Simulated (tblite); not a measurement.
## C$_{4}$H$_{9}$NO$_{2}$: frequency calculation

C$_{4}$H$_{9}$NO$_{2}$, SMILES CC(C)(C)[N+](=O)[O-], computed with GFN2-xTB harmonic vibrations, gas phase (tblite 0.8.0).

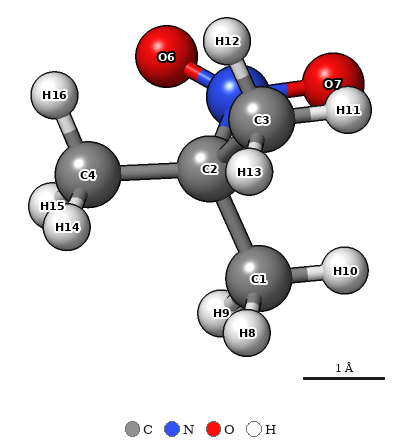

Fig. 1: The structure (ball-and-stick view, seen at a tilt; atoms are numbered from 1 in the order of the input). Bond lengths as drawn: C–C 1.52 to 1.53 Å, C–H 1.09 Å, C–N 1.50 Å and N–O 1.21 Å.

### Key numbers

- outcome: converged
- total energy: −656.5441 eV
- zero-point energy: 83.1500 kcal/mol
- hardware: 1 CPU thread, shared host
- peak memory: 0.18 GiB

### Input
```
{"job": {"kind": "ir", "xc": "GFN2-xTB", "basis": "xTB"}, "charge": 0, "multiplicity": 1}
C     -0.826061    -0.638599    -1.080800
C     -0.029717     0.024301     0.041233
C      1.116513     0.861557    -0.522445
C      0.457553    -0.988515     1.063720
N     -0.968027     0.986569     0.708101
O     -1.206836     0.836902     1.880140
O     -1.429644     1.860571     0.013560
H     -0.176663    -1.288373    -1.660949
H     -1.639601    -1.235923    -0.674207
H     -1.243858     0.117947    -1.741200
H      0.727516     1.633969    -1.181786
H      1.677180     1.336586     0.279944
H      1.793221     0.227361    -1.088336
H      1.134108    -1.692131     0.586259
H     -0.376865    -1.540582     1.489485
H      0.983582    -0.492696     1.875871
```

The first line tells a small driver script what to run in tblite; the rest is the geometry in Å.

Command:
```bash
OMP_NUM_THREADS=1 python <driver script> task.json out
```

### Output
```
mode    cm-1     km/mol
  1      40.4      0.00
  2     162.9      0.30
  3     213.8      0.38
  4     223.3      0.19
  5     261.7      5.43
  6     273.5      2.67
  7     349.1      0.09
  8     354.8      3.80
  9     373.4      1.48
 10     545.8      0.09
 11     606.8      5.23
 12     722.4     22.46
 13     811.8     49.97
 14     870.7     34.30
 15     965.1      2.74
 16     966.3      2.18
 17     973.7      0.08
 18    1034.4      1.61
 19    1040.8      0.13
 20    1198.0     14.64
 21    1244.3      9.37
 22    1282.4     21.50
 23    1364.7    185.07
 24    1400.2     10.73
 25    1406.2     24.69
 26    1427.7     22.87
 27    1470.9      0.01
 28    1479.6      0.84
 29    1479.8      1.39
 30    1485.7      6.00
 31    1490.9      7.53
 32    1498.9     24.47
 33    1699.5    434.19
 34    3038.0     15.32
 35    3040.3      8.22
 36    3046.9     10.07
 37    3048.3     13.08
 38    3049.7      7.82
 39    3052.2      5.43
 40    3053.7     13.08
 41    3057.0     26.91
 42    3059.0     38.91
```

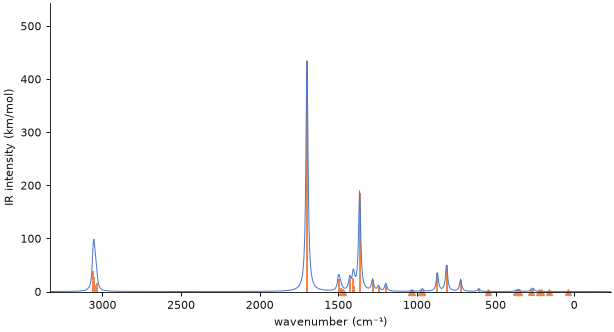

Fig. 2: Harmonic infrared spectrum, unscaled: sticks (degenerate modes added up, dark ones marked on the axis) with a Lorentzian envelope of 16 cm⁻¹ full width, scaled to the tallest stick. 42 modes from 40 to 3059 cm⁻¹, none imaginary. The strongest line is at 1700 cm⁻¹ (434 km/mol).

The GFN2-xTB harmonic vibrations run behind this (16 atoms in its input) took 0.31 s of wall time on one thread of Intel Xeon 6975P-C. The machine was shared, so the time is rough.
